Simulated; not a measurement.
## What a change does: single-point calculation on C3H6BN

System: C3H6BN (BMe2(CN)).
Method of the first run: RKS r2SCAN-D4/def2-TZVP.

The geometry comes from this level: PBE-D4/def2-SVP. Text and figures count atoms from 1; the logs count them from 0 in places.

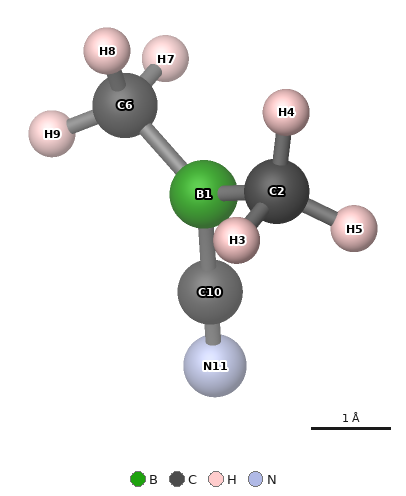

The input geometry (ball-and-stick view, seen at a tilt; atoms are numbered from 1 in the order of the input).

### The input, the first run
```yaml
crystal:
  periodic: [false, false, false]
  atoms:
    - {symbol: B, position_ang: [-0.119925, -0.205751, 0.001574]}
    - {symbol: C, position_ang: [1.445325, -0.267788, -0.016584]}
    - {symbol: H, position_ang: [1.747407, -0.457622, 1.042786]}
    - {symbol: H, position_ang: [1.930373, 0.680203, -0.320850]}
    - {symbol: H, position_ang: [1.860023, -1.118552, -0.593533]}
    - {symbol: C, position_ang: [-0.948706, 1.123570, 0.011447]}
    - {symbol: H, position_ang: [-1.267774, 1.282730, -1.048013]}
    - {symbol: H, position_ang: [-0.363871, 2.016987, 0.305223]}
    - {symbol: H, position_ang: [-1.890671, 1.067854, 0.593011]}
    - {symbol: C, position_ang: [-0.901835, -1.552245, 0.009170]}
    - {symbol: N, position_ang: [-1.490345, -2.569397, 0.015779]}
basis:
  gaussian: {orbitals: def2-TZVP, initial_orbitals: start.molden}
hamiltonian: {xc: r2scan, dispersion: d4}
scf: {omitted_lower_state_checks: [starts]}
output: {orbitals: {seedname: orbitals}}
```

Launched with:
```bash
dft run in.yaml --threads 4 --pin off --events-out ev --progress --plain --max-ram 3916MiB
```

Hardware: 4 threads of Arm Neoverse V2, 23 GiB of memory available, shared host.

### Output (the first run)
```
Functional definition: r2SCAN
  parameter k0 = 0.174
  parameter k1 = 0.065
  parameter a1 = 4.9479
  exchange = r2scan_x(k0 = k0, k1 = k1, a1 = a1)
  correlation = r2scan_c
these checks for a lower state are left out or cut short: starts
1128 factors; their error is unknown
mean field evaluation 1: about -5373.8364 eV, gradient 4.6e0 eV
mean field evaluation 2: about -5373.8702 eV, gradient 3.4e-2 eV
mean field evaluation 4: about -5373.8532 eV, gradient 2.8e-4 eV
mean field -5373.85321272 eV, -197.4854630389 hartree, gradient 2.1e-5 eV, S^2 0.000000; 0 other end points of the search recorded, 0 dependent functions left out
reference -5373.85322442 eV, -197.4854634689 hartree; 18, 18 occupied and 173, 173 virtual orbitals, 1128 factors
Total energy: -5373.90104065 eV, -197.4872206829 hartree
Checks for a lower state left out: starts
```

The input of the second run differs as follows (lines with − go, lines with + come):
```diff
+magnetization: {spin_polarized: true, initial_magnetization: 2}
```

Predict how the results change.

With the same method and basis, the second run lies 103.7 kcal/mol higher. The HOMO goes from −8.08 to −3.67 eV. The LUMO goes from −2.89 to −7.63 eV. Where the LUMO lies below the HOMO, the two belong to different spins, or the levels aren't filled from the bottom. On the same kind of shared host the second run took about 2.5 times as long.

### Output (the second run)
```
Functional definition: r2SCAN
  parameter k0 = 0.174
  parameter k1 = 0.065
  parameter a1 = 4.9479
  exchange = r2scan_x(k0 = k0, k1 = k1, a1 = a1)
  correlation = r2scan_c
these checks for a lower state are left out or cut short: starts
1128 factors; their error is unknown
mean field evaluation 1: about -5369.3294 eV, gradient 3.5e0 eV
mean field evaluation 2: about -5369.3767 eV, gradient 7.8e-2 eV
mean field evaluation 4: about -5369.3584 eV, gradient 5.0e-3 eV
mean field evaluation 8: about -5369.3583 eV, gradient 1.5e-5 eV
mean field -5369.35834779 eV, -197.3202797994 hartree, gradient 1.5e-5 eV, S^2 2.016786; 0 other end points of the search recorded, 0 dependent functions left out
reference -5369.35836250 eV, -197.3202803399 hartree; 19, 17 occupied and 172, 174 virtual orbitals, 1128 factors
Total energy: -5369.40617873 eV, -197.3220375540 hartree
Checks for a lower state left out: starts
```

### The two runs side by side

| quantity | the first run | the second run |
| --- | --- | --- |
| outcome | converged | converged |
| total energy (hartree) | −197.487221 | −197.322038 |
| HOMO (eV) | −8.08 | −3.67 |
| LUMO (eV) | −2.89 | −7.63 |
| basis functions | 191 | 191 |
| ⟨S²⟩ | – | 2.017 |
| wall time (shared host) | 2.6 s | 6.5 s |
